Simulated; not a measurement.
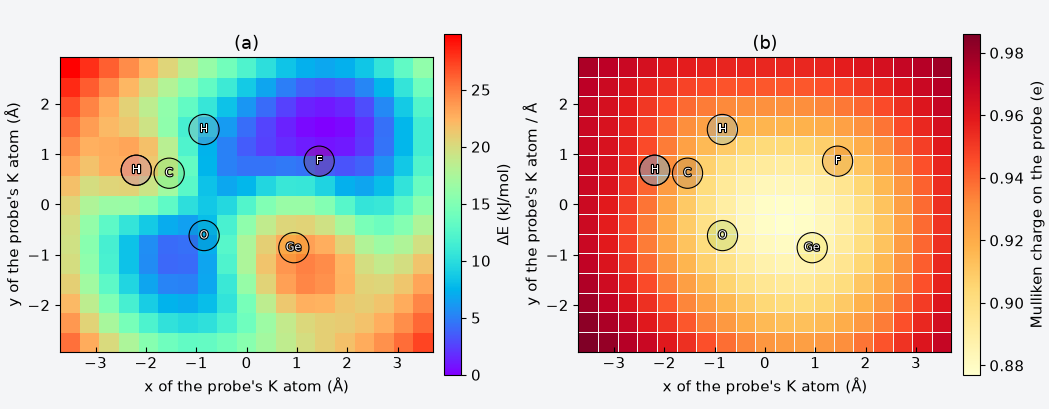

CH₃FGeO (SMILES C[O][Ge][F]) with the probe K+. 
- The probe is moved over a plane parallel to the molecule's main plane, 3.60 Å above it.
- The first coordinate is: x of the probe's K atom; the second: y of the probe's K atom.
- Nothing is relaxed (molecule and probe rigid).
- Grid: 19 × 15 points.
- Points are written as (first, second).
- Energies: kJ/mol, counted from the lowest grid point.
- Computed with RKS PBE-D4/def2-SVP.

Panel (a) is the energy; panel (b) is the computed Mulliken charge on the probe, in e.

Drawn: one coloured cell a grid point, labelled circles for the molecule's atoms, projected on the plane.

Q: How does the Mulliken charge on the probe vary over the map, and what is it at the lowest grid point?

A: Leaving out the highest fifth of the energies, it runs from 0.88 e at (0.39 Å, −0.39 Å) [nearest 1 Ge at 3.67 Å] to 0.98 e at (3.51 Å, 2.73 Å). At the lowest grid point, (1.56 Å, 1.56 Å) [nearest 1 F at 3.67 Å], it is 0.92 e.

Time and hardware: the run behind this (8 atoms in its input) needed 28 min of wall time on one thread of Arm Neoverse V2. Launch command: `dft run input.yaml --threads 1 --pin off --max-ram 2560MiB --backend cpu --events-out ev --progress --plain --runs-dir out`. The host was shared with other jobs. The program was a development build.
